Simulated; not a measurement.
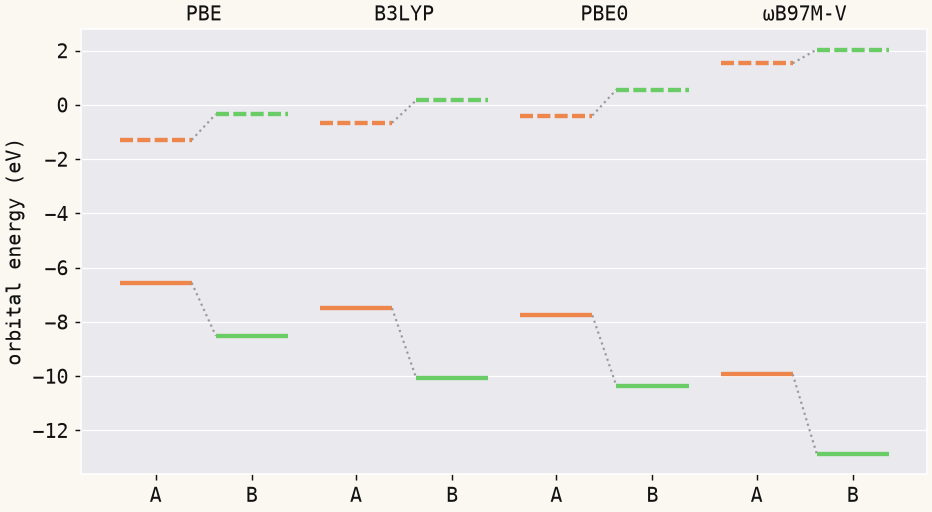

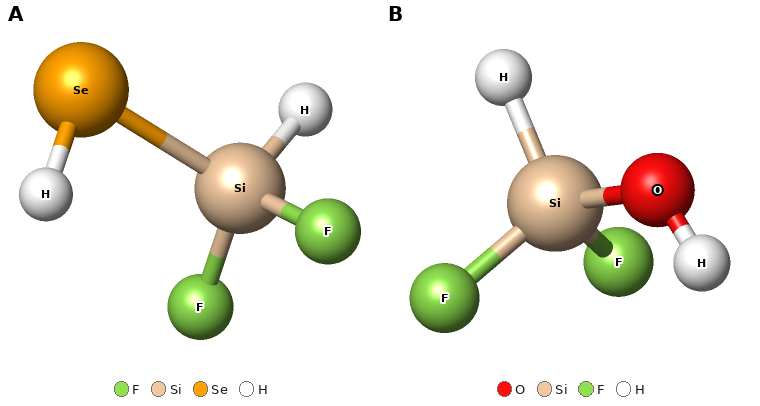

One change: A, SiH₂SeF₂ (SMILES F[SiH](F)[SeH]), becomes B, SiH₂OF₂ (SMILES O[SiH](F)F). SeH on Si is replaced by OH. HOMO (solid) and LUMO (dashed) computed in def2-TZVPP at PBE0-D4/def2-TZVP geometries, both minima by their frequencies, gas phase. Empty levels above zero depend strongly on the basis.

What does the change do to HOMO and LUMO?

PBE: the HOMO falls by 1.95 eV, the LUMO rises by 0.95 eV, and the separation goes from 5.27 to 8.17 eV. B3LYP: the HOMO falls by 2.56 eV, the LUMO rises by 0.82 eV, and the separation goes from 6.84 to 10.22 eV. PBE0: the HOMO falls by 2.60 eV, the LUMO rises by 0.96 eV, and the separation goes from 7.36 to 10.92 eV. ωB97M-V: the HOMO falls by 2.94 eV, the LUMO rises by 0.51 eV, and the separation goes from 11.46 to 14.91 eV.

Do the functionals agree on the effect?

They agree on the direction for both levels; the HOMO shift lies between −2.94 and −1.95 eV and the LUMO shift between 0.51 and 0.96 eV, while the separations themselves differ by up to 6.7 eV between functionals.
